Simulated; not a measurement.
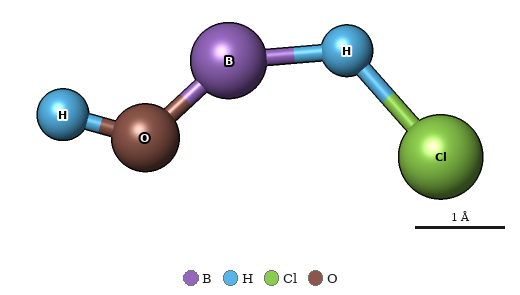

**Figure 1.** The structure as given in the input (ball-and-stick view, seen at a tilt).

Run report: BH2ClO, molecular dynamics (part 1 of 4)

- system: BH2ClO
- method: RKS B3LYP/def2-SVP

It belongs to a series of runs on one base structure; here: dynamics from the highest image of the converged band.

The input:
```yaml
crystal:
  periodic: [false, false, false]
  atoms:
    - { symbol: B, position_ang: [-0.414468, -0.154617, 0.46175] }
    - { symbol: H, position_ang: [0.796257, 0.076377, 0.995391] }
    - { symbol: Cl, position_ang: [2.190205, 0.141923, 0.201599] }
    - { symbol: O, position_ang: [-0.999834, -0.389951, -0.663016] }
    - { symbol: H, position_ang: [-1.957261, -0.520433, -0.715224] }
basis:
  gaussian: { orbitals: def2-SVP }
hamiltonian:
  xc: b3lyp
md:
  timestep: 0.5
  n_steps: 200
  ensemble: nve
  temperature: 100.0
  initial_velocities: maxwell_boltzmann
  seed: 10619
```

Machine: 1 thread of Arm Neoverse V1, 24 GiB of memory available, shared host.

Command:
```bash
dft run input.yaml --threads 1 --pin off --max-ram 2048MiB --backend cpu --events-out ev --progress --plain --runs-dir out
```

The program's output:
```
Engine: dft, aarch64-unknown-linux-gnu
Functional definition: B3LYP
  parameter a0 = 0.2
  parameter ax = 0.72
  parameter ac = 0.81
  exchange = (1 - a0 - ax)*slater_x + ax*b88_x + a0*exact_x
  correlation = (1 - ac)*vwn_rpa_c + ac*lyp_c
584 factors; integrals over basis functions are off by at most 2.8e-4 eV
mean field evaluation 1: about -15268.2862 eV, gradient 4.4e1 eV
mean field evaluation 2: about -15260.3377 eV, gradient 7.7e1 eV
mean field evaluation 4: about -15271.8633 eV, gradient 1.4e0 eV
mean field evaluation 8: about -15271.8675 eV, gradient 3.5e-2 eV
mean field -15271.86747882 eV, -561.2307782029 hartree, gradient 4.1e-6 eV, S^2 0.000000; 0 other end points of the search recorded, 0 dependent functions left out
the calculation of the forces begins
reference -15271.86766338 eV, -561.2307849854 hartree; 16, 16 occupied and 40, 40 virtual orbitals, 584 factors
md step     0: t =     0.00 fs  T =   100.0 K  F+E_penalty+E_count = -15271.86747882 eV  E_kin = 0.038778 eV  conserved = -15271.82870082 eV  (24 SCF iters)
these checks for a lower state are left out or cut short: starts, cluster_reference, orbital_swaps, neighbouring_geometries, increment
584 factors; integrals over basis functions are off by at most 2.7e-4 eV
mean field evaluation 16: about -15271.8669 eV, gradient 5.8e-1 eV
mean field -15271.86645343 eV, -561.2307405208 hartree, gradient 8.6e-5 eV, S^2 0.000000; 0 other end points of the search recorded, 0 dependent functions left out
the calculation of the forces begins
reference -15271.86663789 eV, -561.2307472994 hartree; 16, 16 occupied and 40, 40 virtual orbitals, 584 factors
md step     1: t =     0.50 fs  T =    97.4 K  F+E_penalty+E_count = -15271.86645343 eV  E_kin = 0.037778 eV  conserved = -15271.82867554 eV  (25 SCF iters)
[... from here on the SCF iterations and repeated set-up lines of each step are left out, up to the last step ...]
md step     2: t =     1.00 fs  T =    90.7 K  F+E_penalty+E_count = -15271.86378482 eV  E_kin = 0.035184 eV  conserved = -15271.82860122 eV  (24 SCF iters)
md step     3: t =     1.50 fs  T =    82.8 K  F+E_penalty+E_count = -15271.86063332 eV  E_kin = 0.032119 eV  conserved = -15271.82851450 eV  (25 SCF iters)
md step     4: t =     2.00 fs  T =    77.0 K  F+E_penalty+E_count = -15271.85833690 eV  E_kin = 0.029874 eV  conserved = -15271.82846281 eV  (23 SCF iters)
md step     5: t =     2.50 fs  T =    75.3 K  F+E_penalty+E_count = -15271.85769045 eV  E_kin = 0.029217 eV  conserved = -15271.82847349 eV  (23 SCF iters)
md step     6: t =     3.00 fs  T =    77.4 K  F+E_penalty+E_count = -15271.85853107 eV  E_kin = 0.029996 eV  conserved = -15271.82853538 eV  (23 SCF iters)
md step     7: t =     3.50 fs  T =    80.7 K  F+E_penalty+E_count = -15271.85990943 eV  E_kin = 0.031303 eV  conserved = -15271.82860658 eV  (25 SCF iters)
md step     8: t =     4.00 fs  T =    82.7 K  F+E_penalty+E_count = -15271.86072063 eV  E_kin = 0.032077 eV  conserved = -15271.82864413 eV  (25 SCF iters)
md step     9: t =     4.50 fs  T =    81.8 K  F+E_penalty+E_count = -15271.86036355 eV  E_kin = 0.031735 eV  conserved = -15271.82862899 eV  (25 SCF iters)
md step    10: t =     5.00 fs  T =    78.6 K  F+E_penalty+E_count = -15271.85904657 eV  E_kin = 0.030475 eV  conserved = -15271.82857176 eV  (25 SCF iters)
md step    11: t =     5.50 fs  T =    75.1 K  F+E_penalty+E_count = -15271.85763884 eV  E_kin = 0.029137 eV  conserved = -15271.82850161 eV  (25 SCF iters)
md step    12: t =     6.00 fs  T =    74.2 K  F+E_penalty+E_count = -15271.85722393 eV  E_kin = 0.028774 eV  conserved = -15271.82845014 eV  (23 SCF iters)
md step    13: t =     6.50 fs  T =    77.8 K  F+E_penalty+E_count = -15271.85860492 eV  E_kin = 0.030166 eV  conserved = -15271.82843867 eV  (23 SCF iters)
md step    14: t =     7.00 fs  T =    86.4 K  F+E_penalty+E_count = -15271.86196404 eV  E_kin = 0.033492 eV  conserved = -15271.82847187 eV  (23 SCF iters)
md step    15: t =     7.50 fs  T =    98.6 K  F+E_penalty+E_count = -15271.86678689 eV  E_kin = 0.038250 eV  conserved = -15271.82853658 eV  (26 SCF iters)
md step    16: t =     8.00 fs  T =   112.1 K  F+E_penalty+E_count = -15271.87207197 eV  E_kin = 0.043467 eV  conserved = -15271.82860532 eV  (25 SCF iters)
md step    17: t =     8.50 fs  T =   124.1 K  F+E_penalty+E_count = -15271.87676521 eV  E_kin = 0.048120 eV  conserved = -15271.82864521 eV  (25 SCF iters)
md step    18: t =     9.00 fs  T =   133.2 K  F+E_penalty+E_count = -15271.88027257 eV  E_kin = 0.051641 eV  conserved = -15271.82863205 eV  (25 SCF iters)
md step    19: t =     9.50 fs  T =   139.9 K  F+E_penalty+E_count = -15271.88282639 eV  E_kin = 0.054261 eV  conserved = -15271.82856518 eV  (26 SCF iters)
md step    20: t =    10.00 fs  T =   147.0 K  F+E_penalty+E_count = -15271.88547961 eV  E_kin = 0.057006 eV  conserved = -15271.82847388 eV  (25 SCF iters)
md step    21: t =    10.50 fs  T =   157.9 K  F+E_penalty+E_count = -15271.88964804 eV  E_kin = 0.061244 eV  conserved = -15271.82840412 eV  (25 SCF iters)
md step    22: t =    11.00 fs  T =   175.4 K  F+E_penalty+E_count = -15271.89640405 eV  E_kin = 0.068012 eV  conserved = -15271.82839178 eV  (25 SCF iters)
md step    23: t =    11.50 fs  T =   199.9 K  F+E_penalty+E_count = -15271.90593875 eV  E_kin = 0.077501 eV  conserved = -15271.82843727 eV  (24 SCF iters)
md step    24: t =    12.00 fs  T =   229.6 K  F+E_penalty+E_count = -15271.91755287 eV  E_kin = 0.089046 eV  conserved = -15271.82850653 eV  (25 SCF iters)
md step    25: t =    12.50 fs  T =   262.1 K  F+E_penalty+E_count = -15271.93017338 eV  E_kin = 0.101619 eV  conserved = -15271.82855425 eV  (25 SCF iters)
md step    26: t =    13.00 fs  T =   295.3 K  F+E_penalty+E_count = -15271.94304776 eV  E_kin = 0.114496 eV  conserved = -15271.82855136 eV  (25 SCF iters)
md step    27: t =    13.50 fs  T =   329.3 K  F+E_penalty+E_count = -15271.95620317 eV  E_kin = 0.127706 eV  conserved = -15271.82849696 eV  (25 SCF iters)
md step    28: t =    14.00 fs  T =   366.4 K  F+E_penalty+E_count = -15271.97047777 eV  E_kin = 0.142065 eV  conserved = -15271.82841234 eV  (25 SCF iters)
md step    29: t =    14.50 fs  T =   409.7 K  F+E_penalty+E_count = -15271.98720216 eV  E_kin = 0.158876 eV  conserved = -15271.82832662 eV  (25 SCF iters)
md step    30: t =    15.00 fs  T =   462.8 K  F+E_penalty+E_count = -15272.00774697 eV  E_kin = 0.179483 eV  conserved = -15271.82826377 eV  (24 SCF iters)
md step    31: t =    15.50 fs  T =   528.4 K  F+E_penalty+E_count = -15272.03314365 eV  E_kin = 0.204909 eV  conserved = -15271.82823482 eV  (24 SCF iters)
md step    32: t =    16.00 fs  T =   607.7 K  F+E_penalty+E_count = -15272.06390804 eV  E_kin = 0.235673 eV  conserved = -15271.82823528 eV  (26 SCF iters)
md step    33: t =    16.50 fs  T =   701.1 K  F+E_penalty+E_count = -15272.10011323 eV  E_kin = 0.271867 eV  conserved = -15271.82824661 eV  (26 SCF iters)
md step    34: t =    17.00 fs  T =   808.3 K  F+E_penalty+E_count = -15272.14168681 eV  E_kin = 0.313445 eV  conserved = -15271.82824219 eV  (26 SCF iters)
md step    35: t =    17.50 fs  T =   930.0 K  F+E_penalty+E_count = -15272.18883202 eV  E_kin = 0.360633 eV  conserved = -15271.82819863 eV  (26 SCF iters)
md step    36: t =    18.00 fs  T =  1068.3 K  F+E_penalty+E_count = -15272.24239087 eV  E_kin = 0.414281 eV  conserved = -15271.82811014 eV  (26 SCF iters)
md step    37: t =    18.50 fs  T =  1227.3 K  F+E_penalty+E_count = -15272.30392514 eV  E_kin = 0.475925 eV  conserved = -15271.82799972 eV  (26 SCF iters)
md step    38: t =    19.00 fs  T =  1411.7 K  F+E_penalty+E_count = -15272.37536071 eV  E_kin = 0.547445 eV  conserved = -15271.82791531 eV  (26 SCF iters)
md step    39: t =    19.50 fs  T =  1625.6 K  F+E_penalty+E_count = -15272.45826460 eV  E_kin = 0.630356 eV  conserved = -15271.82790837 eV  (25 SCF iters)
md step    40: t =    20.00 fs  T =  1869.8 K  F+E_penalty+E_count = -15272.55308408 eV  E_kin = 0.725077 eV  conserved = -15271.82800698 eV  (24 SCF iters)
md step    41: t =    20.50 fs  T =  2141.8 K  F+E_penalty+E_count = -15272.65874884 eV  E_kin = 0.830545 eV  conserved = -15271.82820430 eV  (27 SCF iters)
md step    42: t =    21.00 fs  T =  2435.2 K  F+E_penalty+E_count = -15272.77280732 eV  E_kin = 0.944338 eV  conserved = -15271.82846948 eV  (27 SCF iters)
md step    43: t =    21.50 fs  T =  2741.6 K  F+E_penalty+E_count = -15272.89192619 eV  E_kin = 1.063156 eV  conserved = -15271.82877048 eV  (26 SCF iters)
md step    44: t =    22.00 fs  T =  3051.5 K  F+E_penalty+E_count = -15273.01240706 eV  E_kin = 1.183319 eV  conserved = -15271.82908784 eV  (26 SCF iters)
md step    45: t =    22.50 fs  T =  3355.2 K  F+E_penalty+E_count = -15273.13049169 eV  E_kin = 1.301078 eV  conserved = -15271.82941351 eV  (26 SCF iters)
md step    46: t =    23.00 fs  T =  3643.1 K  F+E_penalty+E_count = -15273.24245568 eV  E_kin = 1.412713 eV  conserved = -15271.82974239 eV  (26 SCF iters)
md step    47: t =    23.50 fs  T =  3905.7 K  F+E_penalty+E_count = -15273.34462481 eV  E_kin = 1.514561 eV  conserved = -15271.83006363 eV  (27 SCF iters)
md step    48: t =    24.00 fs  T =  4134.0 K  F+E_penalty+E_count = -15273.43345100 eV  E_kin = 1.603091 eV  conserved = -15271.83035987 eV  (27 SCF iters)
md step    49: t =    24.50 fs  T =  4319.7 K  F+E_penalty+E_count = -15273.50569926 eV  E_kin = 1.675092 eV  conserved = -15271.83060740 eV  (27 SCF iters)
md step    50: t =    25.00 fs  T =  4456.1 K  F+E_penalty+E_count = -15273.55875051 eV  E_kin = 1.727972 eV  conserved = -15271.83077819 eV  (26 SCF iters)
md step    51: t =    25.50 fs  T =  4539.1 K  F+E_penalty+E_count = -15273.59099929 eV  E_kin = 1.760156 eV  conserved = -15271.83084375 eV  (27 SCF iters)
md step    52: t =    26.00 fs  T =  4568.3 K  F+E_penalty+E_count = -15273.60228501 eV  E_kin = 1.771503 eV  conserved = -15271.83078169 eV  (27 SCF iters)
md step    53: t =    26.50 fs  T =  4548.0 K  F+E_penalty+E_count = -15273.59422728 eV  E_kin = 1.763635 eV  conserved = -15271.83059188 eV  (27 SCF iters)
md step    54: t =    27.00 fs  T =  4486.9 K  F+E_penalty+E_count = -15273.57023127 eV  E_kin = 1.739922 eV  conserved = -15271.83030901 eV  (27 SCF iters)
md step    55: t =    27.50 fs  T =  4396.7 K  F+E_penalty+E_count = -15273.53496604 eV  E_kin = 1.704965 eV  conserved = -15271.83000113 eV  (27 SCF iters)
md step    56: t =    28.00 fs  T =  4290.1 K  F+E_penalty+E_count = -15273.49335903 eV  E_kin = 1.663616 eV  conserved = -15271.82974255 eV  (27 SCF iters)
md step    57: t =    28.50 fs  T =  4177.5 K  F+E_penalty+E_count = -15273.44951011 eV  E_kin = 1.619934 eV  conserved = -15271.82957581 eV  (27 SCF iters)
md step    58: t =    29.00 fs  T =  4065.7 K  F+E_penalty+E_count = -15273.40609956 eV  E_kin = 1.576611 eV  conserved = -15271.82948820 eV  (24 SCF iters)
md step    59: t =    29.50 fs  T =  3958.9 K  F+E_penalty+E_count = -15273.36461176 eV  E_kin = 1.535184 eV  conserved = -15271.82942807 eV  (29 SCF iters)
md step    60: t =    30.00 fs  T =  3859.9 K  F+E_penalty+E_count = -15273.32613913 eV  E_kin = 1.496795 eV  conserved = -15271.82934450 eV  (29 SCF iters)
md step    61: t =    30.50 fs  T =  3772.7 K  F+E_penalty+E_count = -15273.29218042 eV  E_kin = 1.462963 eV  conserved = -15271.82921737 eV  (29 SCF iters)
md step    62: t =    31.00 fs  T =  3702.9 K  F+E_penalty+E_count = -15273.26496968 eV  E_kin = 1.435907 eV  conserved = -15271.82906241 eV  (29 SCF iters)
md step    63: t =    31.50 fs  T =  3657.6 K  F+E_penalty+E_count = -15273.24725102 eV  E_kin = 1.418335 eV  conserved = -15271.82891561 eV  (29 SCF iters)
md step    64: t =    32.00 fs  T =  3643.6 K  F+E_penalty+E_count = -15273.24172144 eV  E_kin = 1.412907 eV  conserved = -15271.82881429 eV  (29 SCF iters)
md step    65: t =    32.50 fs  T =  3666.2 K  F+E_penalty+E_count = -15273.25044356 eV  E_kin = 1.421661 eV  conserved = -15271.82878251 eV  (29 SCF iters)
md step    66: t =    33.00 fs  T =  3728.0 K  F+E_penalty+E_count = -15273.27446781 eV  E_kin = 1.445645 eV  conserved = -15271.82882289 eV  (28 SCF iters)
md step    67: t =    33.50 fs  T =  3829.2 K  F+E_penalty+E_count = -15273.31381368 eV  E_kin = 1.484905 eV  conserved = -15271.82890875 eV  (29 SCF iters)
md step    68: t =    34.00 fs  T =  3968.6 K  F+E_penalty+E_count = -15273.36791913 eV  E_kin = 1.538939 eV  conserved = -15271.82898037 eV  (29 SCF iters)
md step    69: t =    34.50 fs  T =  4145.8 K  F+E_penalty+E_count = -15273.43660379 eV  E_kin = 1.607658 eV  conserved = -15271.82894580 eV  (26 SCF iters)
md step    70: t =    35.00 fs  T =  4365.2 K  F+E_penalty+E_count = -15273.52144786 eV  E_kin = 1.692736 eV  conserved = -15271.82871190 eV  (26 SCF iters)
md step    71: t =    35.50 fs  T =  4638.7 K  F+E_penalty+E_count = -15273.62706586 eV  E_kin = 1.798809 eV  conserved = -15271.82825638 eV  (26 SCF iters)
md step    72: t =    36.00 fs  T =  4985.8 K  F+E_penalty+E_count = -15273.76111789 eV  E_kin = 1.933375 eV  conserved = -15271.82774288 eV  (26 SCF iters)
md step    73: t =    36.50 fs  T =  5425.5 K  F+E_penalty+E_count = -15273.93148939 eV  E_kin = 2.103910 eV  conserved = -15271.82757953 eV  (26 SCF iters)
md step    74: t =    37.00 fs  T =  5961.9 K  F+E_penalty+E_count = -15274.14015366 eV  E_kin = 2.311903 eV  conserved = -15271.82825044 eV  (24 SCF iters)
md step    75: t =    37.50 fs  T =  6567.0 K  F+E_penalty+E_count = -15274.37645885 eV  E_kin = 2.546545 eV  conserved = -15271.82991432 eV  (23 SCF iters)
md step    76: t =    38.00 fs  T =  7177.4 K  F+E_penalty+E_count = -15274.61539996 eV  E_kin = 2.783271 eV  conserved = -15271.83212944 eV  (24 SCF iters)
md step    77: t =    38.50 fs  T =  7710.9 K  F+E_penalty+E_count = -15274.82423814 eV  E_kin = 2.990149 eV  conserved = -15271.83408879 eV  (24 SCF iters)
md step    78: t =    39.00 fs  T =  8094.4 K  F+E_penalty+E_count = -15274.97399550 eV  E_kin = 3.138834 eV  conserved = -15271.83516138 eV  (24 SCF iters)
md step    79: t =    39.50 fs  T =  8286.3 K  F+E_penalty+E_count = -15275.04845642 eV  E_kin = 3.213252 eV  conserved = -15271.83520463 eV  (23 SCF iters)
md step    80: t =    40.00 fs  T =  8282.5 K  F+E_penalty+E_count = -15275.04629036 eV  E_kin = 3.211798 eV  conserved = -15271.83449205 eV  (24 SCF iters)
md step    81: t =    40.50 fs  T =  8107.6 K  F+E_penalty+E_count = -15274.97736786 eV  E_kin = 3.143959 eV  conserved = -15271.83340902 eV  (24 SCF iters)
md step    82: t =    41.00 fs  T =  7800.5 K  F+E_penalty+E_count = -15274.85717528 eV  E_kin = 3.024887 eV  conserved = -15271.83228877 eV  (24 SCF iters)
md step    83: t =    41.50 fs  T =  7402.9 K  F+E_penalty+E_count = -15274.70202115 eV  E_kin = 2.870706 eV  conserved = -15271.83131482 eV  (26 SCF iters)
md step    84: t =    42.00 fs  T =  6951.7 K  F+E_penalty+E_count = -15274.52626494 eV  E_kin = 2.695715 eV  conserved = -15271.83055028 eV  (26 SCF iters)
md step    85: t =    42.50 fs  T =  6476.2 K  F+E_penalty+E_count = -15274.34132733 eV  E_kin = 2.511342 eV  conserved = -15271.82998554 eV  (26 SCF iters)
md step    86: t =    43.00 fs  T =  5998.9 K  F+E_penalty+E_count = -15274.15580864 eV  E_kin = 2.326237 eV  conserved = -15271.82957192 eV  (26 SCF iters)
md step    87: t =    43.50 fs  T =  5536.4 K  F+E_penalty+E_count = -15273.97617382 eV  E_kin = 2.146919 eV  conserved = -15271.82925490 eV  (26 SCF iters)
md step    88: t =    44.00 fs  T =  5102.2 K  F+E_penalty+E_count = -15273.80753482 eV  E_kin = 1.978541 eV  conserved = -15271.82899359 eV  (26 SCF iters)
md step    89: t =    44.50 fs  T =  4707.5 K  F+E_penalty+E_count = -15273.65422721 eV  E_kin = 1.825458 eV  conserved = -15271.82876967 eV  (26 SCF iters)
md step    90: t =    45.00 fs  T =  4361.9 K  F+E_penalty+E_count = -15273.52005508 eV  E_kin = 1.691471 eV  conserved = -15271.82858437 eV  (26 SCF iters)
md step    91: t =    45.50 fs  T =  4074.0 K  F+E_penalty+E_count = -15273.40825066 eV  E_kin = 1.579802 eV  conserved = -15271.82844857 eV  (26 SCF iters)
md step    92: t =    46.00 fs  T =  3850.0 K  F+E_penalty+E_count = -15273.32130851 eV  E_kin = 1.492936 eV  conserved = -15271.82837223 eV  (26 SCF iters)
md step    93: t =    46.50 fs  T =  3694.1 K  F+E_penalty+E_count = -15273.26085306 eV  E_kin = 1.432489 eV  conserved = -15271.82836416 eV  (26 SCF iters)
md step    94: t =    47.00 fs  T =  3608.0 K  F+E_penalty+E_count = -15273.22754057 eV  E_kin = 1.399093 eV  conserved = -15271.82844711 eV  (26 SCF iters)
md step    95: t =    47.50 fs  T =  3589.9 K  F+E_penalty+E_count = -15273.22077988 eV  E_kin = 1.392100 eV  conserved = -15271.82867947 eV  (24 SCF iters)
md step    96: t =    48.00 fs  T =  3633.0 K  F+E_penalty+E_count = -15273.23798060 eV  E_kin = 1.408820 eV  conserved = -15271.82916108 eV  (26 SCF iters)
md step    97: t =    48.50 fs  T =  3721.9 K  F+E_penalty+E_count = -15273.27328590 eV  E_kin = 1.443289 eV  conserved = -15271.82999727 eV  (26 SCF iters)
md step    98: t =    49.00 fs  T =  3830.0 K  F+E_penalty+E_count = -15273.31638878 eV  E_kin = 1.485195 eV  conserved = -15271.83119371 eV  (26 SCF iters)
md step    99: t =    49.50 fs  T =  3921.2 K  F+E_penalty+E_count = -15273.35304396 eV  E_kin = 1.520578 eV  conserved = -15271.83246598 eV  (26 SCF iters)
md step   100: t =    50.00 fs  T =  3963.3 K  F+E_penalty+E_count = -15273.36992990 eV  E_kin = 1.536869 eV  conserved = -15271.83306053 eV  (26 SCF iters)
md step   101: t =    50.50 fs  T =  3955.9 K  F+E_penalty+E_count = -15273.36591712 eV  E_kin = 1.534011 eV  conserved = -15271.83190580 eV  (26 SCF iters)
md step   102: t =    51.00 fs  T =  3965.6 K  F+E_penalty+E_count = -15273.36636307 eV  E_kin = 1.537768 eV  conserved = -15271.82859553 eV  (26 SCF iters)
md step   103: t =    51.50 fs  T =  4127.8 K  F+E_penalty+E_count = -15273.42556945 eV  E_kin = 1.600672 eV  conserved = -15271.82489736 eV  (25 SCF iters)
md step   104: t =    52.00 fs  T =  4574.8 K  F+E_penalty+E_count = -15273.59835729 eV  E_kin = 1.774022 eV  conserved = -15271.82433536 eV  (26 SCF iters)
md step   105: t =    52.50 fs  T =  5318.4 K  F+E_penalty+E_count = -15273.89075267 eV  E_kin = 2.062368 eV  conserved = -15271.82838457 eV  (26 SCF iters)
md step   106: t =    53.00 fs  T =  6206.9 K  F+E_penalty+E_count = -15274.24118043 eV  E_kin = 2.406924 eV  conserved = -15271.83425650 eV  (26 SCF iters)
md step   107: t =    53.50 fs  T =  7016.8 K  F+E_penalty+E_count = -15274.55920623 eV  E_kin = 2.720984 eV  conserved = -15271.83822208 eV  (26 SCF iters)
md step   108: t =    54.00 fs  T =  7581.3 K  F+E_penalty+E_count = -15274.77891702 eV  E_kin = 2.939875 eV  conserved = -15271.83904202 eV  (26 SCF iters)
md step   109: t =    54.50 fs  T =  7844.6 K  F+E_penalty+E_count = -15274.87963629 eV  E_kin = 3.041976 eV  conserved = -15271.83765994 eV  (26 SCF iters)
```

The B3LYP/def2-SVP dynamics run behind this (5 atoms in its input) took 4.1 min of wall time on one thread of Arm Neoverse V1. The machine was shared, so the time is rough. The program was a development build.
